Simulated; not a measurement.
# States layer by layer in 2H-VS₂ monolayer

The density of states of 2H-VS₂ monolayer, projected onto the atoms of each layer (PBE+U-D4, 18 × 18 k-points in the plane). Symbols along the top name the layers, the dashed line is the valence edge. The brightest or darkest 1 % of values share one colour.

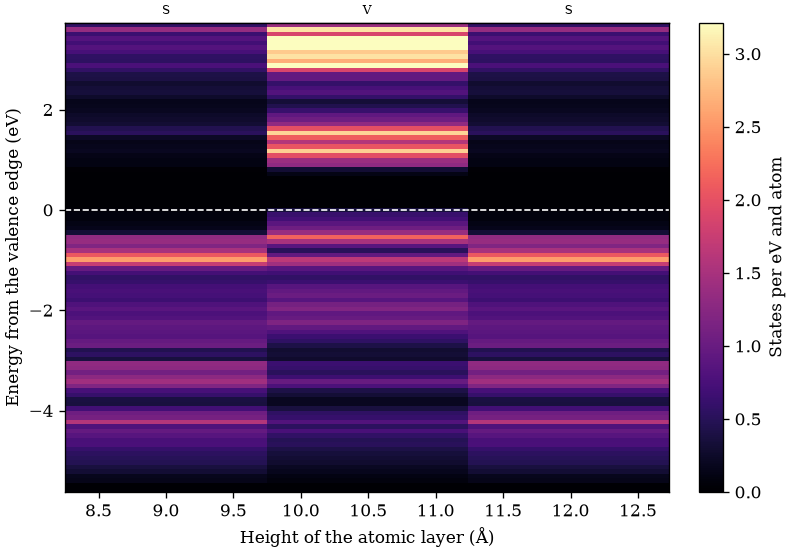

On this mesh of k-points the gap is 0.66 eV, and no layer has states in it. In the top 1 eV of the valence band the V layer at 10.5 Å has the most states per atom (1.05 per eV), in the lowest 1 eV of the conduction band the V layer at 10.5 Å (1.56). Only some of the empty bands were computed, so the map stops below the last of them and may lack states near its top. The sheet is a model: the run doesn't tell whether it can be made.

Measured cost: 9.1 min on 2 threads of Arm Neoverse N1, shared host (SCF, bands and DOS, PBE+U-D4, spin-polarised, VS2, 3 atoms, k-mesh 18×18×1, cutoff 420 eV).
